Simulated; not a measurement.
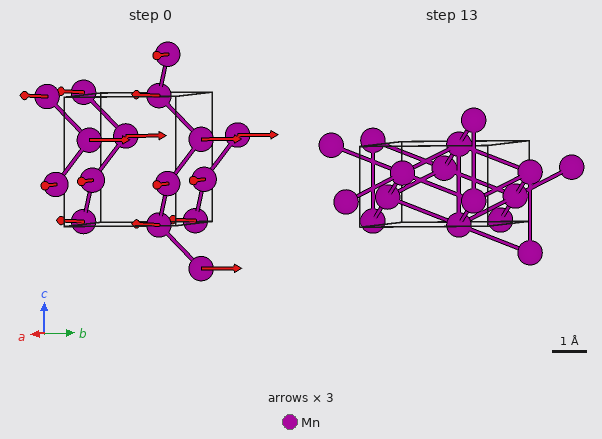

The structure of solid Mn (built on the trigonal selenium_152 type) (coarse preliminary run) before (left) and after (right) a relaxation, at one scale. The red arrows give the displacements (the part carried along by the change of the cell is left out), 3 times their true length.

A ball-and-stick model of the cell of the calculation, seen from a free direction.

Case: trigonal selenium type (P3_121, No. 152).

These are results of DFT r2SCAN, scalar-relativistic, plane waves, PAW, not measurements.

Input
```yaml
crystal:
  lattice:
    - [3.4358319153, 0.0, 0.0]
    - [-1.7179159577, 2.9755177218, 0.0]
    - [0.0, 0.0, 3.8980663219]
  atoms:
    - { symbol: Mn, position: [0.2254, 0.0, 0.3333333333], spin: 0.99 }
    - { symbol: Mn, position: [0.0, 0.2254, 0.6666666667], spin: 0.99 }
    - { symbol: Mn, position: [0.7746, 0.7746, 0.0], spin: 0.99 }
basis:
  ecutwfc: 500
kpoints:
  mp_grid: { grid: [6, 6, 4] }
hamiltonian:
  xc: r2scan
scf:
  occupations: { method: gaussian, width: 0.1 }
  lower_state_search: "off"
output:
  forces: true
  stress: true
  eigenvalues: true
  populations: true
magnetization:
  spin_polarized: true
relax:
  adjacent_minimum: "off"
  f_tol: 0.04
  max_steps: 70
  cell: { stress_tol: 0.4 }
```

> What changed between the two?

The energy falls by 1498 meV per atom in 10 accepted moves (13 points after the start). The largest force component goes from 5.3 to 0.0046 eV/Å. Pressure: 15.39 GPa at the start and −0.04 GPa at the end. The line search rejected the trial steps at points 8, 10 of the run. The SCF was repeated once at an unchanged geometry on a basis and grid sized afresh for the cell, which shifted the energy by 0.7 meV per atom at most. The largest moves relative to the cell, 0.42 Å, are those of Mn1, Mn2 and Mn3. Mn1 goes along +a. The volume changes by −18.8 %, with a = b 3.436 → 3.920 Å (+14.1 %), c 3.898 → 2.433 Å (−37.6 %). Near-neighbour distances that change, for instance: Mn1–Mn1 3.898 → 2.433 Å, Mn1–Mn2 1.868 → 2.404 Å, Mn1–Mn2 (another image) 2.704 → 2.405 Å. Bond angles that change, for instance: Mn2–Mn1–Mn3 103.1° → 70.8°. The space group (tolerance 0.01 Å) goes from P3_121 (No. 152) to R-3m (No. 166).

Limits of the set-up: the k-point mesh is coarse for a cell with partly filled bands.

Cost: the r2SCAN cell relaxation behind this (3 atoms in its input) took 71 s of wall time on 4 threads (processor not recorded). The program was a development build.
